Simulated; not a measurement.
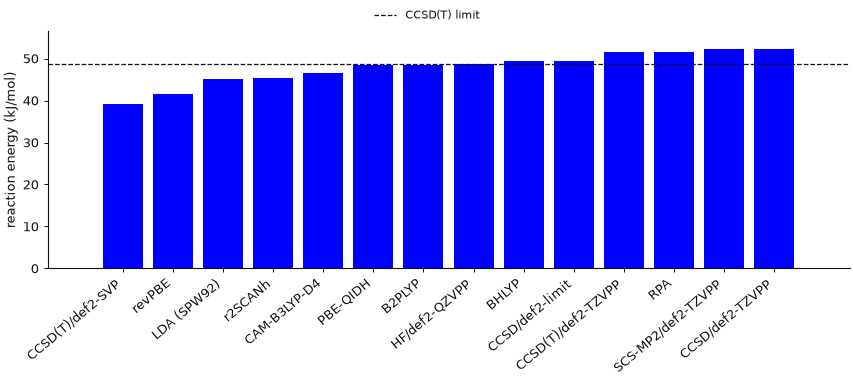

Electronic reaction energy of SnNH₂Cl₂F ([NH2][Sn]([F])([Cl])[Cl]) + SnSiH₅F (F[SiH2][SnH3]) → SnCl₂F₂ ([F][Sn]([F])([Cl])[Cl]) + SnSiNH₇ (N[SiH2][SnH3]) (SMILES in brackets) at several levels (functionals in def2-TZVPP unless a basis is named), isolated molecules at PBE0-D4 triple-zeta geometries, minima by their frequencies, no zero-point or thermal terms. The line is frozen-core CCSD(T) at the basis limit (MP2 extrapolated from triple and quadruple zeta, plus CCSD(T) less MP2 in a smaller set). PBE-QIDH, B2PLYP and RPA hold a correlation term that converges slowly with the basis, so part of the distance to the limit is basis error. No dispersion term is added to revPBE, r2SCANh, PBE-QIDH, B2PLYP and BHLYP. The distance of CCSD(T)/def2-SVP, CCSD(T)/def2-TZVPP, SCS-MP2/def2-TZVPP and CCSD/def2-TZVPP to the limit includes basis error. Core potentials past Kr.

**What do zero-point energy and temperature add?**

Zero-point change −0.3 kJ/mol; at 298.15 K and 1 bar the CCSD(T) limit plus thermal terms gives an enthalpy of reaction of 48.1 and a free energy of 52.5 kJ/mol (harmonic PBE0-D4 modes, ideal gas).

**Give the values.**

```csv
level,kJ/mol,less CCSD(T) limit
CCSD(T)/def2-SVP,39.1,−9.6
revPBE,41.5,−7.2
LDA (SPW92),45.1,−3.6
r2SCANh,45.5,−3.2
CAM-B3LYP-D4,46.6,−2.0
PBE-QIDH,48.5,−0.2
B2PLYP,48.6,−0.1
HF/def2-QZVPP,48.7,0.1
BHLYP,49.4,0.7
CCSD/def2-limit,49.4,0.7
CCSD(T)/def2-TZVPP,51.6,2.9
RPA,51.7,3.0
SCS-MP2/def2-TZVPP,52.3,3.6
CCSD/def2-TZVPP,52.3,3.6
CCSD(T) limit,48.7,0.0
```

Note: outer-core shells are correlated without core-valence functions, which makes the correlated values less sure; spin-orbit coupling is left out, and with Sn it can shift these values.
